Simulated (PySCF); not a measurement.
# trimethylborane (C3H9B): spin-spin couplings at several levels of theory

Aim: compute the spin-spin couplings of trimethylborane (C3H9B) (`CB(C)C`) at several levels, and see how far they spread and what each costs.

Programs: PySCF 2.14.0, with density-fitted response routines of our own. Each step states its level of theory. These are calculated values for one molecule in the gas phase, unless marked as measured. Atoms count from 0, in the outputs and in this text.

### Step 1. The molecule as given

13 atoms, charge 0, multiplicity 1; geometry from: PBE0-D3(BJ)/def2-SVP.

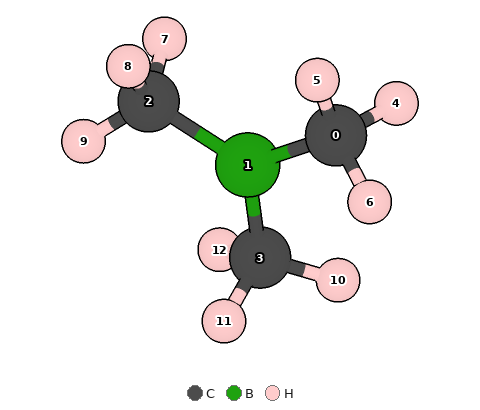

The starting geometry (carbon dark grey, boron green, hydrogen pink), atoms numbered.

### Step 2. J couplings: LDA/pcJ-1

Job settings and geometry (Å):

```
{"job": {"kind": "j", "xc": "LDA", "basis": "pcJ-1"}, "charge": 0, "multiplicity": 1}
C     -0.299524     1.639593    -0.171789
B      0.137190     0.128105    -0.113973
C      1.655776    -0.270751    -0.019498
C     -0.965059    -0.995598    -0.109908
H     -0.739233     1.892662     0.811922
H      0.507491     2.359347    -0.372937
H     -1.116180     1.798286    -0.896497
H      1.905470    -0.220679     1.059801
H      2.339655     0.430499    -0.521824
H      1.877610    -1.301174    -0.337014
H     -1.966865    -0.663512     0.202277
H     -1.055873    -1.325965    -1.163925
H     -0.678180    -1.893947     0.458353
```

Level: LDA/pcJ-1 indirect spin-spin coupling, non-relativistic, gas phase.

Started as:

```bash
$ OMP_NUM_THREADS=1 python probes_run.py task.json out
```

This one command runs all jobs of the session in turn.

Log:

```text
coarse grid: 9928 points
cycle   1  E = -142.9796594505  dE = -6.416e-02  |g| = 7.507e-01  |ddm| = 2.611e+00
cycle   2  E = -142.7591152003  dE =  2.205e-01  |g| = 1.149e+00  |ddm| = 1.705e+00
cycle   3  E = -143.1283688382  dE = -3.693e-01  |g| = 4.298e-02  |ddm| = 1.185e+00
cycle   4  E = -143.1285993753  dE = -2.305e-04  |g| = 3.429e-02  |ddm| = 8.374e-02
cycle   5  E = -143.1289355960  dE = -3.362e-04  |g| = 8.537e-04  |ddm| = 3.190e-02
cycle   6  E = -143.1289357452  dE = -1.492e-07  |g| = 4.054e-04  |ddm| = 1.448e-03
final grid: 93184 points
cycle   7  E = -143.1685031058  dE = -1.118e-04  |g| = 6.234e-03  |ddm| = 1.982e-02
cycle   8  E = -143.1684953678  dE =  7.738e-06  |g| = 7.704e-03  |ddm| = 8.935e-03
cycle   9  E = -143.1685097095  dE = -1.434e-05  |g| = 1.055e-03  |ddm| = 6.119e-03
cycle  10  E = -143.1685099420  dE = -2.325e-07  |g| = 2.642e-04  |ddm| = 9.635e-04
cycle  11  E = -143.1685099631  dE = -2.110e-08  |g| = 3.469e-05  |ddm| = 2.886e-04
cycle  12  E = -143.1685099634  dE = -3.041e-10  |g| = 5.760e-06  |ddm| = 3.661e-05
converged SCF energy = -143.1685099634

Indirect spin-spin couplings (Hz)
  i      j    bonds     total        FC       PSO       DSO        SD
  0 C    1 B    1     34.670    36.556    -2.362     0.186     0.290
  0 C    2 C    2      5.657     5.982    -0.312    -0.013         -
  0 C    3 C    2      5.546     5.837    -0.280    -0.012         -
  0 C    4 H    1     87.396    84.770     2.089     0.537         -
  0 C    5 H    1    101.660    99.473     1.671     0.517         -
  0 C    6 H    1     94.244    91.833     1.884     0.528         -
  0 C    7 H    3     -1.048    -0.980     0.055    -0.124         -
  0 C    8 H    3      2.844     2.946    -0.098    -0.005         -
  0 C    9 H    3      6.020     6.093     0.289    -0.362         -
  0 C   10 H    3      3.319     3.369    -0.065     0.015         -
  0 C   11 H    3     -0.896    -0.846     0.124    -0.174         -
  0 C   12 H    3      4.963     5.022     0.291    -0.350         -
  1 B    2 C    1     34.518    36.488    -2.429     0.185     0.273
  1 B    3 C    1     34.599    36.534    -2.401     0.186     0.280
  1 B    4 H    2     -3.158    -3.250     0.026    -0.147     0.213
  1 B    5 H    2     -2.759    -2.185    -0.294    -0.313     0.033
  1 B    6 H    2     -2.740    -2.444    -0.151    -0.237     0.092
  1 B    7 H    2     -3.429    -3.684     0.085    -0.107     0.275
  1 B    8 H    2     -2.599    -2.115    -0.243    -0.289     0.049
  1 B    9 H    2     -2.694    -2.163    -0.274    -0.296     0.039
  1 B   10 H    2     -2.618    -2.075    -0.275    -0.304     0.036
  1 B   11 H    2     -3.503    -3.734     0.076    -0.111     0.265
  1 B   12 H    2     -2.557    -2.095    -0.234    -0.279     0.051
  2 C    3 C    2      5.635     5.929    -0.282    -0.012         -
  2 C    4 H    3     -0.066    -0.011     0.164    -0.220         -
  2 C    5 H    3      3.838     3.919    -0.092     0.011         -
  2 C    6 H    3      3.057     3.131     0.249    -0.323         -
  2 C    7 H    1     84.436    81.716     2.178     0.542         -
  2 C    8 H    1     99.619    97.373     1.727     0.519         -
  2 C    9 H    1     99.275    97.027     1.727     0.521         -
  2 C   10 H    3      6.453     6.516     0.303    -0.365         -
  2 C   11 H    3     -0.930    -0.861     0.057    -0.126         -
  2 C   12 H    3      2.646     2.717    -0.079     0.008         -
  3 C    4 H    3     -0.336    -0.262     0.006    -0.080         -
  3 C    5 H    3      7.241     7.303     0.313    -0.375         -
  3 C    6 H    3      1.632     1.704    -0.066    -0.006         -
  3 C    7 H    3     -0.972    -0.911     0.100    -0.161         -
  3 C    8 H    3      5.341     5.402     0.292    -0.353         -
  3 C    9 H    3      3.227     3.292    -0.081     0.016         -
  3 C   10 H    1     99.837    97.600     1.715     0.522         -
  3 C   11 H    1     85.242    82.541     2.159     0.542         -
  3 C   12 H    1     98.092    95.797     1.770     0.525         -
  4 H    5 H    2     -9.283    -9.457     2.796    -2.622         -
  4 H    6 H    2    -13.198   -13.399     2.563    -2.362         -
  4 H    7 H    4      4.318     4.387     0.115    -0.185         -
  4 H    8 H    4      1.464     1.562     0.964    -1.062         -
  4 H    9 H    4     -1.042    -0.934     1.386    -1.494         -
  4 H   10 H    4      0.163     0.191    -0.507     0.478         -
  4 H   11 H    4      4.474     4.578     1.244    -1.348         -
  4 H   12 H    4      0.681     0.774     0.858    -0.951         -
  5 H    6 H    2     -5.917    -6.064     2.917    -2.770         -
  5 H    8 H    4     -0.197    -0.217    -1.057     1.078         -
  5 H   10 H    4      0.506     0.589     1.375    -1.458         -
  5 H   12 H    4      0.486     0.595     1.418    -1.527         -
  6 H    7 H    4      1.486     1.593     1.436    -1.543         -
  6 H    8 H    4     -0.412    -0.318     0.897    -0.991         -
  6 H    9 H    4      3.076     3.187     1.212    -1.323         -
  6 H   11 H    4      1.421     1.472    -0.117     0.067         -
  6 H   12 H    4      1.594     1.689     1.384    -1.478         -
  7 H    8 H    2    -12.102   -12.294     2.652    -2.460         -
  7 H    9 H    2    -11.779   -11.963     2.650    -2.466         -
  7 H   10 H    4      0.988     1.088     1.002    -1.102         -
  7 H   11 H    4      4.840     4.945     1.325    -1.431         -
  7 H   12 H    4      0.504     0.558    -0.071     0.017         -
  8 H    9 H    2     -4.344    -4.491     2.980    -2.833         -
  8 H   10 H    4     -0.209    -0.099     1.438    -1.548         -
  8 H   11 H    4      1.118     1.217     0.880    -0.979         -
  8 H   12 H    4      1.186     1.279     1.356    -1.449         -
  9 H   10 H    4      0.827     0.914     1.360    -1.447         -
  9 H   11 H    4      0.174     0.222    -0.208     0.161         -
 10 H   11 H    2    -11.168   -11.355     2.694    -2.506         -
 10 H   12 H    2     -4.687    -4.835     2.961    -2.813         -
 11 H   12 H    2    -12.396   -12.593     2.619    -2.423         -
```

Wall time 10 s (1 thread of Arm Neoverse V2, shared host); peak memory 0.62 GiB.

Couplings of 1 Hz or more, nine at most for each number of bonds, with means over like pairs (isotopes 11B, 13C, 1H):

| pair | bonds | J (Hz) | Fermi contact (Hz) |
| --- | --- | --- | --- |
| C0–H4 | 1 | 94.4 | 92.0 |
| C0–B1 | 1 | 34.6 | 36.5 |
| H4–H5 | 2 | -9.4 | -9.6 |
| C0–C2 | 2 | 5.6 | 5.9 |
| B1–H4 | 2 | -2.9 | -2.6 |
| C0–H7 | 3 | 2.6 | 2.6 |
| H4–H7 | 4 | 1.0 | 1.1 |

The spin-dipole term was solved for some atoms only; pairs without it lack that part.

Quadrupole couplings from the field gradients of the same density:

| atom | isotope | eQq/h (MHz) | η |
| --- | --- | --- | --- |
| B1 | 11B | 5.161 | 0.00 |

### Step 3. J couplings: PBE/pcJ-1

The job, as its differences from that of step 2:

```diff
@@ -1,2 +1,2 @@
-{"job": {"kind": "j", "xc": "LDA", "basis": "pcJ-1"}, "charge": 0, "multiplicity": 1}
+{"job": {"kind": "j", "xc": "PBE", "basis": "pcJ-1"}, "charge": 0, "multiplicity": 1}
 C     -0.299524     1.639593    -0.171789
```

Method: PBE/pcJ-1 indirect spin-spin coupling, non-relativistic, gas phase.

Log:

```text
coarse grid: 9928 points
cycle   1  E = -144.2248577444  dE = -5.793e-02  |g| = 7.104e-01  |ddm| = 2.608e+00
cycle   2  E = -144.0416886583  dE =  1.832e-01  |g| = 1.064e+00  |ddm| = 1.638e+00
cycle   3  E = -144.3600289967  dE = -3.183e-01  |g| = 3.931e-02  |ddm| = 1.118e+00
cycle   4  E = -144.3602302303  dE = -2.012e-04  |g| = 3.159e-02  |ddm| = 7.528e-02
cycle   5  E = -144.3605144304  dE = -2.842e-04  |g| = 7.485e-04  |ddm| = 2.918e-02
cycle   6  E = -144.3605145407  dE = -1.103e-07  |g| = 3.736e-04  |ddm| = 1.369e-03
final grid: 93184 points
cycle   7  E = -144.3895495287  dE = -9.250e-05  |g| = 1.338e-02  |ddm| = 2.590e-02
cycle   8  E = -144.3894901511  dE =  5.938e-05  |g| = 2.028e-02  |ddm| = 2.574e-02
cycle   9  E = -144.3895950790  dE = -1.049e-04  |g| = 4.252e-04  |ddm| = 1.587e-02
cycle  10  E = -144.3895950864  dE = -7.350e-09  |g| = 3.567e-04  |ddm| = 7.482e-04
cycle  11  E = -144.3895951238  dE = -3.745e-08  |g| = 2.800e-05  |ddm| = 3.645e-04
cycle  12  E = -144.3895951240  dE = -1.903e-10  |g| = 1.151e-05  |ddm| = 3.788e-05
converged SCF energy = -144.3895951240

Indirect spin-spin couplings (Hz)
  i      j    bonds     total        FC       PSO       DSO        SD
  0 C    1 B    1     45.028    46.706    -2.179     0.185     0.316
  0 C    2 C    2      6.034     6.318    -0.271    -0.013         -
  0 C    3 C    2      5.772     6.022    -0.239    -0.012         -
  0 C    4 H    1    103.772   101.281     1.959     0.532         -
  0 C    5 H    1    120.909   118.829     1.568     0.512         -
  0 C    6 H    1    111.986   109.697     1.767     0.523         -
  0 C    7 H    3     -0.909    -0.845     0.059    -0.123         -
  0 C    8 H    3      3.099     3.191    -0.088    -0.005         -
  0 C    9 H    3      6.910     6.979     0.293    -0.362         -
  0 C   10 H    3      3.503     3.543    -0.056     0.015         -
  0 C   11 H    3     -0.685    -0.637     0.127    -0.174         -
  0 C   12 H    3      5.759     5.814     0.295    -0.350         -
  1 B    2 C    1     44.862    46.623    -2.240     0.184     0.295
  1 B    3 C    1     44.947    46.676    -2.217     0.185     0.302
  1 B    4 H    2     -3.550    -3.669     0.027    -0.149     0.240
  1 B    5 H    2     -4.225    -3.702    -0.253    -0.314     0.044
  1 B    6 H    2     -3.550    -3.294    -0.130    -0.239     0.113
  1 B    7 H    2     -3.644    -3.920     0.079    -0.108     0.305
  1 B    8 H    2     -3.755    -3.318    -0.210    -0.291     0.064
  1 B    9 H    2     -3.938    -3.456    -0.237    -0.297     0.053
  1 B   10 H    2     -3.924    -3.430    -0.237    -0.305     0.048
  1 B   11 H    2     -3.779    -4.032     0.071    -0.112     0.294
  1 B   12 H    2     -3.648    -3.231    -0.203    -0.281     0.067
  2 C    3 C    2      5.872     6.125    -0.241    -0.012         -
  2 C    4 H    3      0.313     0.366     0.167    -0.220         -
  2 C    5 H    3      4.116     4.187    -0.082     0.011         -
  2 C    6 H    3      3.599     3.668     0.253    -0.323         -
  2 C    7 H    1    100.174    97.594     2.043     0.537         -
  2 C    8 H    1    118.364   116.229     1.621     0.515         -
  2 C    9 H    1    118.086   115.950     1.620     0.516         -
  2 C   10 H    3      7.418     7.477     0.307    -0.365         -
  2 C   11 H    3     -0.786    -0.720     0.060    -0.126         -
  2 C   12 H    3      2.797     2.858    -0.070     0.008         -
  3 C    4 H    3     -0.175    -0.106     0.010    -0.079         -
  3 C    5 H    3      8.256     8.314     0.318    -0.375         -
  3 C    6 H    3      1.753     1.816    -0.058    -0.006         -
  3 C    7 H    3     -0.789    -0.731     0.103    -0.161         -
  3 C    8 H    3      6.208     6.265     0.296    -0.353         -
  3 C    9 H    3      3.406     3.461    -0.071     0.016         -
  3 C   10 H    1    118.797   116.671     1.608     0.517         -
  3 C   11 H    1    101.103    98.541     2.025     0.538         -
  3 C   12 H    1    116.600   114.420     1.660     0.520         -
  4 H    5 H    2    -13.243   -13.418     2.804    -2.629         -
  4 H    6 H    2    -18.322   -18.523     2.569    -2.368         -
  4 H    7 H    4      4.515     4.583     0.117    -0.185         -
  4 H    8 H    4      1.588     1.683     0.967    -1.062         -
  4 H    9 H    4     -1.234    -1.129     1.389    -1.495         -
  4 H   11 H    4      4.605     4.705     1.248    -1.348         -
  4 H   12 H    4      0.780     0.871     0.860    -0.952         -
  5 H    6 H    2     -9.236    -9.385     2.927    -2.778         -
  5 H    8 H    4     -0.226    -0.249    -1.055     1.078         -
  5 H   10 H    4      0.526     0.606     1.379    -1.459         -
  5 H   11 H    4      0.223     0.323     1.132    -1.232         -
  5 H   12 H    4      0.723     0.829     1.421    -1.527         -
  6 H    7 H    4      1.335     1.439     1.439    -1.543         -
  6 H    8 H    4     -0.383    -0.292     0.901    -0.992         -
  6 H    9 H    4      3.609     3.717     1.215    -1.323         -
  6 H   10 H    4      0.199     0.224    -0.567     0.542         -
  6 H   11 H    4      1.383     1.431    -0.116     0.067         -
  6 H   12 H    4      1.613     1.703     1.388    -1.479         -
  7 H    8 H    2    -16.796   -16.988     2.658    -2.466         -
  7 H    9 H    2    -16.353   -16.538     2.657    -2.472         -
  7 H   10 H    4      1.169     1.267     1.005    -1.103         -
  7 H   11 H    4      4.927     5.030     1.329    -1.431         -
  7 H   12 H    4      0.460     0.512    -0.070     0.017         -
  8 H    9 H    2     -7.405    -7.553     2.989    -2.841         -
  8 H   11 H    4      1.274     1.370     0.883    -0.979         -
  8 H   12 H    4      1.218     1.307     1.360    -1.449         -
  9 H   10 H    4      0.851     0.935     1.364    -1.448         -
 10 H   11 H    2    -15.577   -15.765     2.701    -2.513         -
 10 H   12 H    2     -7.785    -7.935     2.970    -2.821         -
 11 H   12 H    2    -17.197   -17.394     2.626    -2.429         -
```

It took 14 s on 1 thread of Arm Neoverse V2, shared host; peak memory 0.66 GiB.

This run: J(C0,H4) 112.2 Hz, J(C0,B1) 44.9 Hz, J(H4,H5) -13.5 Hz (means over like pairs).

### Step 4. Spin-spin couplings: KT2/pcJ-1

The job, as its differences from that of step 3:

```diff
@@ -1,2 +1,2 @@
-{"job": {"kind": "j", "xc": "PBE", "basis": "pcJ-1"}, "charge": 0, "multiplicity": 1}
+{"job": {"kind": "j", "xc": "KT2", "basis": "pcJ-1"}, "charge": 0, "multiplicity": 1}
 C     -0.299524     1.639593    -0.171789
```

With the program's defaults for keys left out, this is: KT2/pcJ-1 indirect spin-spin coupling, non-relativistic, gas phase.

Log:

```text
coarse grid: 9928 points
cycle   1  E = -147.1094748850  dE = -5.948e-02  |g| = 6.488e-01  |ddm| = 2.599e+00
cycle   2  E = -146.9862161573  dE =  1.233e-01  |g| = 9.186e-01  |ddm| = 1.442e+00
cycle   3  E = -147.2244549681  dE = -2.382e-01  |g| = 3.882e-02  |ddm| = 9.436e-01
cycle   4  E = -147.2247773547  dE = -3.224e-04  |g| = 2.429e-02  |ddm| = 7.011e-02
cycle   5  E = -147.2249456109  dE = -1.683e-04  |g| = 1.005e-03  |ddm| = 2.263e-02
cycle   6  E = -147.2249458407  dE = -2.298e-07  |g| = 2.660e-04  |ddm| = 1.182e-03
final grid: 93184 points
cycle   7  E = -147.2220068651  dE = -4.147e-04  |g| = 1.601e-02  |ddm| = 2.939e-02
cycle   8  E = -147.2219639492  dE =  4.292e-05  |g| = 1.803e-02  |ddm| = 2.441e-02
cycle   9  E = -147.2220480105  dE = -8.406e-05  |g| = 2.693e-03  |ddm| = 1.749e-02
cycle  10  E = -147.2220500308  dE = -2.020e-06  |g| = 2.476e-04  |ddm| = 2.554e-03
cycle  11  E = -147.2220500450  dE = -1.424e-08  |g| = 9.238e-05  |ddm| = 3.183e-04
cycle  12  E = -147.2220500474  dE = -2.393e-09  |g| = 1.176e-05  |ddm| = 9.221e-05
cycle  13  E = -147.2220500474  dE = -3.769e-11  |g| = 3.722e-06  |ddm| = 1.436e-05
converged SCF energy = -147.2220500474

Indirect spin-spin couplings (Hz)
  i      j    bonds     total        FC       PSO       DSO        SD
  0 C    1 B    1     35.125    36.597    -1.989     0.185     0.333
  0 C    2 C    2      5.487     5.761    -0.261    -0.013         -
  0 C    3 C    2      5.312     5.554    -0.230    -0.012         -
  0 C    4 H    1    107.660   105.293     1.848     0.520         -
  0 C    5 H    1    127.008   125.026     1.485     0.497         -
  0 C    6 H    1    116.958   114.779     1.670     0.509         -
  0 C    7 H    3     -1.594    -1.532     0.062    -0.124         -
  0 C    8 H    3      2.896     2.982    -0.081    -0.005         -
  0 C    9 H    3      7.868     7.937     0.294    -0.363         -
  0 C   10 H    3      3.417     3.453    -0.050     0.015         -
  0 C   11 H    3     -1.300    -1.254     0.130    -0.175         -
  0 C   12 H    3      6.503     6.558     0.295    -0.350         -
  1 B    2 C    1     34.956    36.505    -2.047     0.185     0.312
  1 B    3 C    1     35.122    36.643    -2.025     0.185     0.319
  1 B    4 H    2     -4.833    -4.937     0.036    -0.151     0.219
  1 B    5 H    2     -4.436    -3.951    -0.213    -0.317     0.045
  1 B    6 H    2     -4.281    -4.042    -0.105    -0.241     0.106
  1 B    7 H    2     -5.160    -5.410     0.083    -0.111     0.278
  1 B    8 H    2     -4.175    -3.768    -0.177    -0.293     0.063
  1 B    9 H    2     -4.322    -3.875    -0.200    -0.300     0.053
  1 B   10 H    2     -4.255    -3.796    -0.201    -0.308     0.049
  1 B   11 H    2     -5.208    -5.436     0.075    -0.115     0.267
  1 B   12 H    2     -4.111    -3.723    -0.171    -0.283     0.065
  2 C    3 C    2      5.412     5.657    -0.233    -0.012         -
  2 C    4 H    3     -0.067    -0.015     0.169    -0.220         -
  2 C    5 H    3      4.064     4.129    -0.076     0.011         -
  2 C    6 H    3      3.994     4.064     0.255    -0.324         -
  2 C    7 H    1    103.570   101.119     1.926     0.525         -
  2 C    8 H    1    124.221   122.188     1.533     0.500         -
  2 C    9 H    1    123.778   121.743     1.533     0.502         -
  2 C   10 H    3      8.454     8.513     0.307    -0.366         -
  2 C   11 H    3     -1.479    -1.416     0.064    -0.127         -
  2 C   12 H    3      2.614     2.671    -0.064     0.008         -
  3 C    4 H    3     -0.826    -0.761     0.015    -0.080         -
  3 C    5 H    3      9.464     9.522     0.318    -0.376         -
  3 C    6 H    3      1.405     1.463    -0.052    -0.006         -
  3 C    7 H    3     -1.437    -1.382     0.106    -0.162         -
  3 C    8 H    3      7.025     7.082     0.297    -0.354         -
  3 C    9 H    3      3.295     3.344    -0.065     0.016         -
  3 C   10 H    1    124.569   122.544     1.522     0.503         -
  3 C   11 H    1    104.658   102.223     1.909     0.525         -
  3 C   12 H    1    122.173   120.097     1.570     0.506         -
  4 H    5 H    2    -17.932   -18.099     2.823    -2.656         -
  4 H    6 H    2    -24.599   -24.793     2.589    -2.395         -
  4 H    7 H    4      5.793     5.862     0.119    -0.188         -
  4 H    8 H    4      1.957     2.053     0.971    -1.067         -
  4 H    9 H    4     -1.810    -1.703     1.392    -1.499         -
  4 H   11 H    4      5.849     5.950     1.251    -1.353         -
  4 H   12 H    4      0.886     0.979     0.863    -0.956         -
  5 H    6 H    2    -12.933   -13.074     2.945    -2.805         -
  5 H    8 H    4     -0.560    -0.583    -1.054     1.077         -
  5 H    9 H    4     -0.259    -0.170     1.252    -1.341         -
  5 H   10 H    4      0.423     0.504     1.381    -1.463         -
  5 H   11 H    4      0.173     0.275     1.135    -1.236         -
  5 H   12 H    4      0.981     1.089     1.424    -1.531         -
  6 H    7 H    4      1.438     1.544     1.442    -1.548         -
  6 H    8 H    4     -0.649    -0.556     0.903    -0.996         -
  6 H    9 H    4      4.747     4.857     1.217    -1.327         -
  6 H   11 H    4      1.670     1.719    -0.113     0.064         -
  6 H   12 H    4      1.860     1.953     1.391    -1.484         -
  7 H    8 H    2    -22.525   -22.710     2.678    -2.493         -
  7 H    9 H    2    -21.982   -22.159     2.676    -2.499         -
  7 H   10 H    4      1.435     1.535     1.007    -1.107         -
  7 H   11 H    4      6.227     6.331     1.332    -1.436         -
  7 H   12 H    4      0.474     0.527    -0.066     0.013         -
  8 H    9 H    2    -10.583   -10.722     3.008    -2.868         -
  8 H   11 H    4      1.562     1.659     0.885    -0.983         -
  8 H   12 H    4      1.352     1.443     1.363    -1.454         -
  9 H   10 H    4      0.860     0.945     1.367    -1.452         -
 10 H   11 H    2    -20.948   -21.128     2.720    -2.540         -
 10 H   12 H    2    -11.112   -11.252     2.989    -2.848         -
 11 H   12 H    2    -23.072   -23.261     2.645    -2.456         -
```

Wall time 15 s (1 thread of Arm Neoverse V2, shared host); peak memory 0.66 GiB.

In short: J(C0,H4) 117.2 Hz, J(C0,B1) 35.1 Hz, J(H4,H5) -18.4 Hz (means over like pairs).

(Part 1 of 4 ends here.)
